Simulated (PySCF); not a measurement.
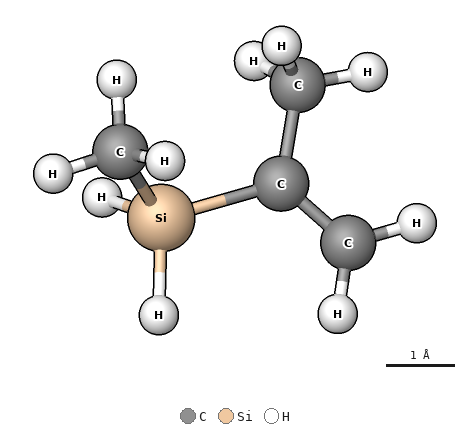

**Figure 1.** The structure (ball-and-stick view, seen at a tilt).

## NMR shielding calculation of C4H10Si

System: C4H10Si, SMILES C=C(C)[SiH2]C.
Method: GIAO BLYP/MINI NMR shielding, non-relativistic, gas phase (PySCF 2.14.0).

The geometry comes from this level: GFN2-xTB. Figures and captions count atoms from 1; the log counts them from 0 in places.

### Input file
```
{"job": {"kind": "nmr", "xc": "BLYP", "basis": "MINI", "pop": true}, "charge": 0, "multiplicity": 1}
C     -1.786288    -1.029585    -0.411997
C     -0.866705    -0.324136     0.232310
C     -1.238026     0.918815     0.984721
Si     0.959449    -0.821487     0.255019
C      2.019919     0.614595    -0.397924
H     -2.828987    -0.745408    -0.424803
H     -1.537429    -1.924116    -0.957839
H     -2.310909     1.101257     0.949616
H     -0.931123     0.833417     2.026358
H     -0.724238     1.780615     0.560322
H      1.363073    -1.120670     1.637931
H      1.148076    -2.007204    -0.587855
H      1.956190     1.485501     0.248361
H      1.707022     0.919073    -1.392881
H      3.065562     0.327324    -0.455492
```

The first line tells a small driver script what to run in PySCF; the rest is the geometry in Å.

Launch command:
```bash
OMP_NUM_THREADS=1 python <driver script> task.json out
```

### Output
```
coarse grid: 12168 points
cycle   1  E = -444.7816803409  dE =  1.878e-01  |g| = 3.285e-01  |ddm| = 5.466e+00
cycle   2  E = -444.7657596942  dE =  1.592e-02  |g| = 3.960e-01  |ddm| = 1.420e+00
cycle   3  E = -444.8218924555  dE = -5.613e-02  |g| = 5.172e-02  |ddm| = 7.783e-01
cycle   4  E = -444.8227078512  dE = -8.154e-04  |g| = 2.565e-02  |ddm| = 1.211e-01
cycle   5  E = -444.8229279648  dE = -2.201e-04  |g| = 5.646e-03  |ddm| = 4.567e-02
cycle   6  E = -444.8229384875  dE = -1.052e-05  |g| = 1.193e-03  |ddm| = 1.191e-02
cycle   7  E = -444.8229391406  dE = -6.530e-07  |g| = 8.339e-05  |ddm| = 3.062e-03
final grid: 110480 points
cycle   8  E = -444.8426912388  dE = -3.026e-06  |g| = 2.622e-03  |ddm| = 1.210e-02
cycle   9  E = -444.8426895995  dE =  1.639e-06  |g| = 3.431e-03  |ddm| = 1.069e-02
cycle  10  E = -444.8426933544  dE = -3.755e-06  |g| = 1.050e-03  |ddm| = 6.692e-03
cycle  11  E = -444.8426937262  dE = -3.718e-07  |g| = 1.527e-04  |ddm| = 1.725e-03
cycle  12  E = -444.8426937352  dE = -9.036e-09  |g| = 2.783e-05  |ddm| = 3.189e-04
cycle  13  E = -444.8426937355  dE = -2.979e-10  |g| = 3.862e-06  |ddm| = 6.556e-05
```

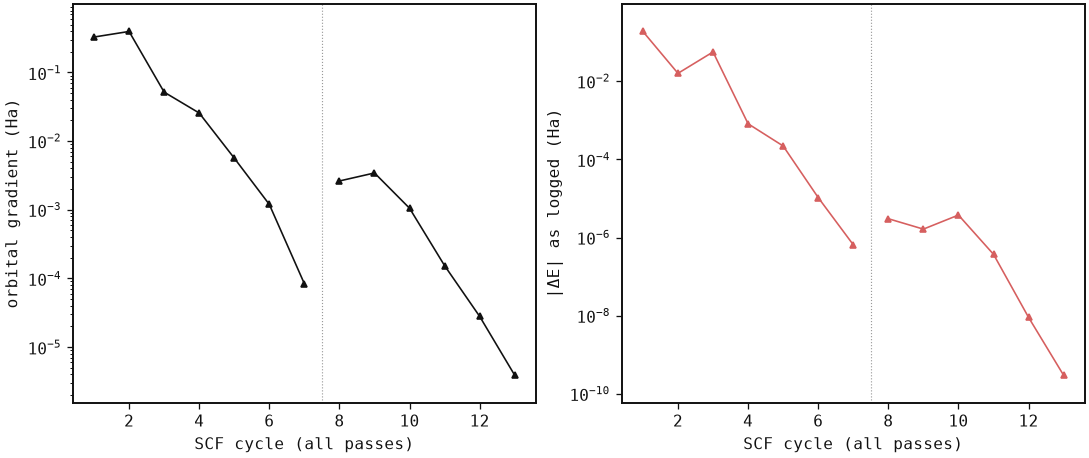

**Figure 2.** Convergence of the self-consistent field: orbital gradient and size of the energy change against the SCF cycle. The dotted line marks the change from a coarse to the final integration grid. The first 7 cycles use a coarse grid, the final grid takes over at cycle 8, and the field converges after 13 cycles in all.

```
converged SCF energy = -444.8426937355

GIAO shielding tensors (ppm)
atom      isotropic    diamagn.    paramagn.     s11        s22        s33       span
  0 C       99.292     248.689    -149.397     28.957     98.693    170.226    141.269
  1 C      107.391     239.070    -131.679     29.729     84.664    207.779    178.050
  2 C      181.948     240.417     -58.469    171.403    173.512    200.928     29.525
  3 Si     655.037     872.584    -217.547    600.641    651.747    712.724    112.083
  4 C      218.050     240.317     -22.267    209.430    217.849    226.870     17.439
  5 H       24.552      29.203      -4.651     21.073     23.299     29.285      8.212
  6 H       24.841      28.147      -3.305     21.832     22.760     29.933      8.100
  7 H       28.720      29.333      -0.612     23.650     27.080     35.431     11.781
  8 H       29.041      26.833       2.208     24.225     27.611     35.288     11.063
  9 H       29.036      24.880       4.156     23.397     29.358     34.353     10.955
 10 H       27.949      28.473      -0.524     24.055     25.806     33.987      9.931
 11 H       27.914      28.884      -0.970     23.457     26.469     33.816     10.359
 12 H       30.523      25.686       4.838     24.603     29.200     37.767     13.164
 13 H       30.698      25.096       5.602     25.205     28.416     38.473     13.268
 14 H       30.717      28.734       1.983     24.831     27.103     40.216     15.386
```

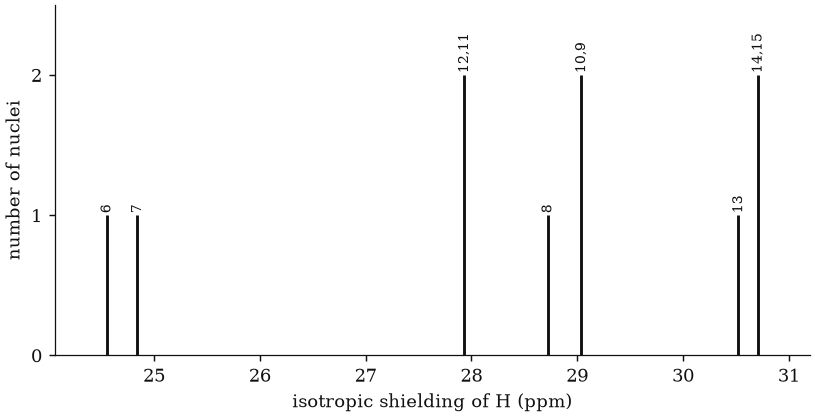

**Figure 3.** Isotropic shieldings of the hydrogen nuclei in this fixed geometry, labelled by atom number; shielding grows to the right, so chemical shift grows to the left. The least shielded is H6 (24.6 ppm), the most shielded H15 (30.7 ppm).

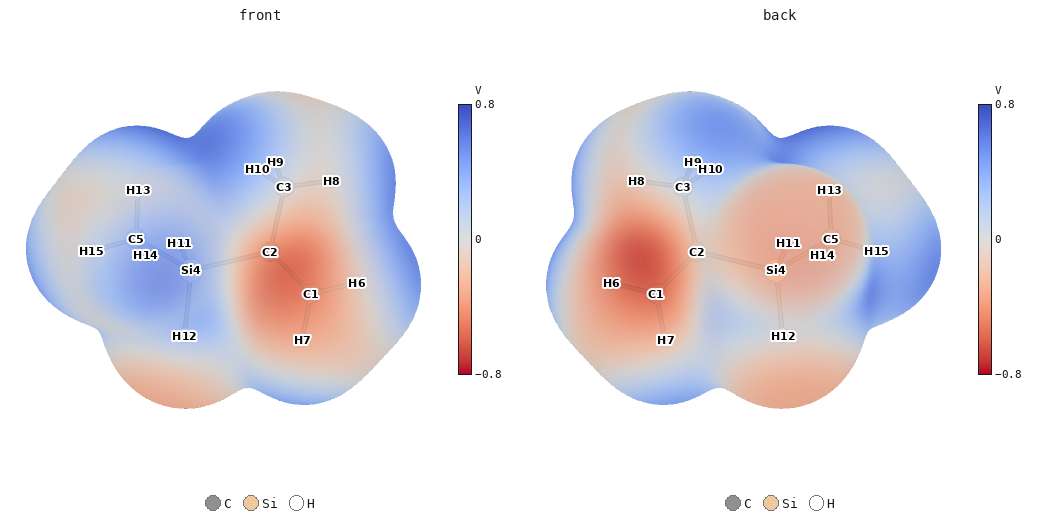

**Figure 4.** The molecular electrostatic potential painted on the density surface at 0.001 e/bohr³, seen at a tilt and from behind; the colour scale runs from red (negative) to blue (positive). Its dipole moment is 0.92 D.

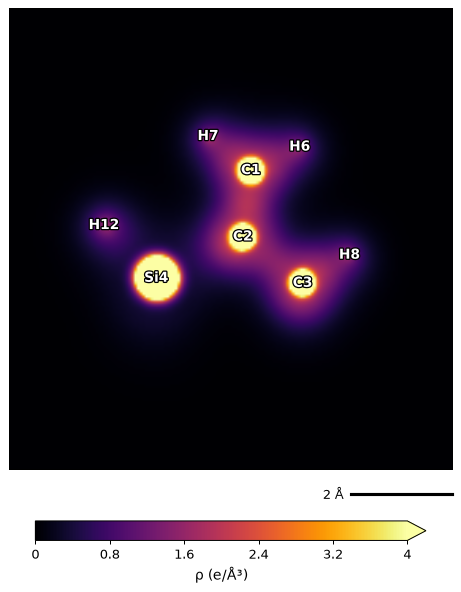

**Figure 5.** Electron density on the plane of atoms C1, C2 and Si4. The section cuts through C, Si and H sites. C–C (1.33 Å): ρ is about 1.9 e/Å³ halfway. C–Si (1.89 Å): ρ at the midpoint is about 0.72 e/Å³. C–H (1.08 Å): ρ at the midpoint is about 1.6 e/Å³, with its minimum of 1.4 e/Å³ about 0.8 Å from C. C–C (1.50 Å): ρ at the midpoint is about 1.5 e/Å³. Si–H (1.47 Å): ρ at the midpoint is about 0.55 e/Å³.

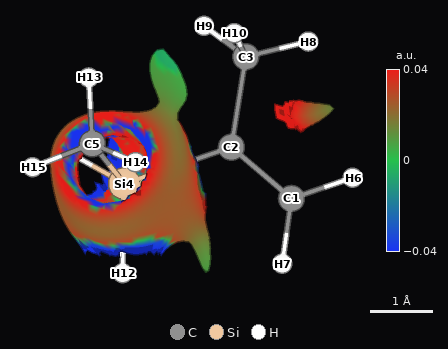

**Figure 6.** Non-covalent interaction (NCI) plot: the surface where the reduced density gradient is 0.6, for densities under 0.05 a.u., coloured by sign(λ₂)ρ; seen at a tilt.

### Results in brief

```tsv
quantity	value
outcome	converged
total energy	−444.842694 hartree
HOMO	−8.14 eV
LUMO	−2.36 eV
dipole moment	0.92 D
isotropic shielding, C	99.3 to 218.0 ppm
isotropic shielding, Si	655.0 ppm
isotropic shielding, H	24.6 to 30.7 ppm
hardware	1 CPU thread, shared host
wall time	7.3 s
peak memory	0.46 GiB
```

Settings chosen away from the usual ones: BLYP/MINI.

Hardware: one thread of Arm Neoverse V2. The machine was shared with other jobs.
